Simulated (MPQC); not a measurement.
# CH3BrMg (SMILES [CH3][Mg][Br]) at HF/cc-pVDZ

What is the energy change on altering one bond length of CH3BrMg at HF/cc-pVDZ? 

The calculation is run with MPQC 2.3.1.

8 further runs of the same task are left out: 5 that didn't finish, 3 set aside as unsound or not needed.

## (1) The structure to begin with

The species is CH3BrMg (6 atoms), meant as a singlet with charge 0. SMILES: `[CH3][Mg][Br]`. Geometry: relaxed at PBE0-D4/def2-TZVP.

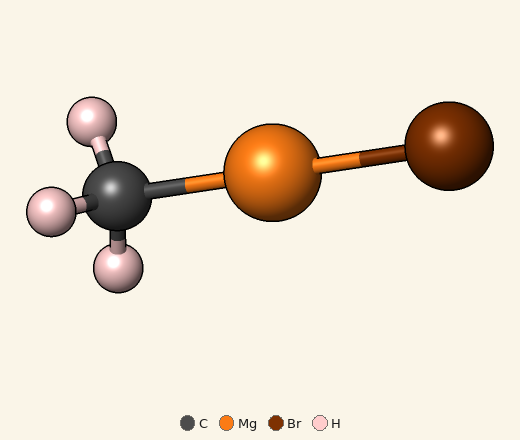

Viewed from a chosen angle; carbon dark grey, magnesium orange, bromine brown, hydrogen pink.

## (2) A single-point energy at HF/cc-pVDZ

The input, mol.in:

```
% CH3BrMg
molecule<Molecule>: (
   symmetry = c1
   unit = bohr
   { atoms geometry } = {
      C  [ -1.10567876     0.92029662    -0.80936970 ]
      Mg [ 1.52141850    -1.28803733     1.05692382 ]
      Br [ 4.50227249    -3.79305828     3.17436194 ]
      H  [ -2.80303076    -0.16138261    -1.27896664 ]
      H  [ -0.34033968     1.67202968    -2.57607465 ]
      H  [ -1.69527331     2.52939842     0.34581988 ]
   }
)
basis<GaussianBasisSet>: (
   name = "cc-pVDZ"
   molecule = $:molecule
   basisdir = "."
   puream = yes
)
mpqc: (
   checkpoint = no
   savestate = no
   restart = no
   do_energy = yes
   do_gradient = no
   optimize = no
   mole<CLHF>: (
      molecule = $:molecule
      basis = $:basis
      total_charge = 0
      memory = 1000000000
      print_evals = yes
      maxiter = 120
      value_accuracy = 1e-08
      guess_wavefunction<ExtendedHuckelWfn>: (
         molecule = $:molecule
         total_charge = 0
         multiplicity = 1
         basis<GaussianBasisSet>: (
            name = "STO-3G"
            molecule = $:molecule
         )
      )
   )
)
```

The basis set cc-pVDZ is read from a file made from the Basis Set Exchange's data (not shown).

Started as:

```bash
$ mpqc -o mol.out mol.in
```

Standard output (excerpt; [...] marks lines left out):

```text
MPQC: Massively Parallel Quantum Chemistry
[...]
  CLSCF::init: total charge = 0
[...]
  nbasis = 74
[...]
  iter     1 energy = -2636.2968806587 delta = 4.04581e-01
[...]
  LUMO is    29   A =   0.048170
  total scf energy = -2811.6882580704
Value of the MolecularEnergy: -2811.6882580704
[...]
      symmetry = c1
[...]
```

Run time: 40 s. Hardware: 1 thread of Intel Xeon 6975P-C (Granite Rapids), shared host; peak memory 0.29 GiB.

## (3) The distorted shape, same level

The input, input.in:

```
% CH3BrMg
molecule<Molecule>: (
    symmetry = c1
    unit = angstrom
    { atoms geometry } = {
        C  [ -0.645842 0.427338 -0.288084 ]
        Mg [ 0.744358 -0.741262 0.699516 ]
        Br [ 2.321758 -2.066862 1.820016 ]
        H  [ -1.544042 -0.145062 -0.536584 ]
        H  [ -0.180100 0.884800 -1.363200 ]
        H  [ -0.957842 1.278838 0.323216 ]
    }
)
basis<GaussianBasisSet>: (
    name = "cc-pVDZ"
    molecule = $:molecule
    basisdir = "."
    puream = yes
)
mpqc: (
    checkpoint = no
    savestate = no
    restart = no
    do_energy = yes
    do_gradient = no
    optimize = no
    mole<CLHF>: (
        molecule = $:molecule
        basis = $:basis
        total_charge = 0
        memory = 1000000000
        print_evals = yes
        maxiter = 120
        value_accuracy = 1e-08
        guess_wavefunction<CLHF>: (
            molecule = $:molecule
            total_charge = 0
            memory = 1000000000
            value_accuracy = 1e-3
            basis<GaussianBasisSet>: (
                name = "3-21G"
                molecule = $:molecule
            )
        )
    )
)
```

The basis set cc-pVDZ is read from a file made from the Basis Set Exchange's data (not shown).

Started as:

```bash
$ mpqc input.in > input.out
```

Standard output (excerpt; [...] marks lines left out):

```text
MPQC: Massively Parallel Quantum Chemistry
[...]
      CLSCF::init: total charge = 0
[...]
      nbasis = 51
[...]
      iter     1 energy = -2795.6360677998 delta = 3.90675e-01
[...]
  LUMO is    29   A =   0.046278
  total scf energy = -2811.6756702001
Value of the MolecularEnergy: -2811.6756702001
[...]
      symmetry = c1
[...]
```

Run time: 38 s. Hardware: 1 thread of Intel Xeon 6975P-C (Granite Rapids), shared host; peak memory 0.29 GiB.

## (4) Summary of results

At HF/cc-pVDZ:

| quantity | value |
| --- | --- |
| first shape: total energy | -2811.68826 Eh |
| first shape: HOMO energy | -10.27 eV |
| first shape: LUMO energy | 1.31 eV |
| first shape: HOMO–LUMO gap | 11.58 eV |
| distorted shape: total energy | -2811.67567 Eh |
| distorted shape: HOMO energy | -10.30 eV |
| distorted shape: LUMO energy | 1.26 eV |
| distorted shape: HOMO–LUMO gap | 11.56 eV |
| energy change with the C1–H5 bond stretched from 1.094 to 1.258 Å | 0.343 eV |

With the C1–H5 bond stretched from 1.094 to 1.258 Å the energy rises by 0.34 eV (7.9 kcal/mol). The first shape isn't relaxed at this level, so the change isn't measured from a minimum.
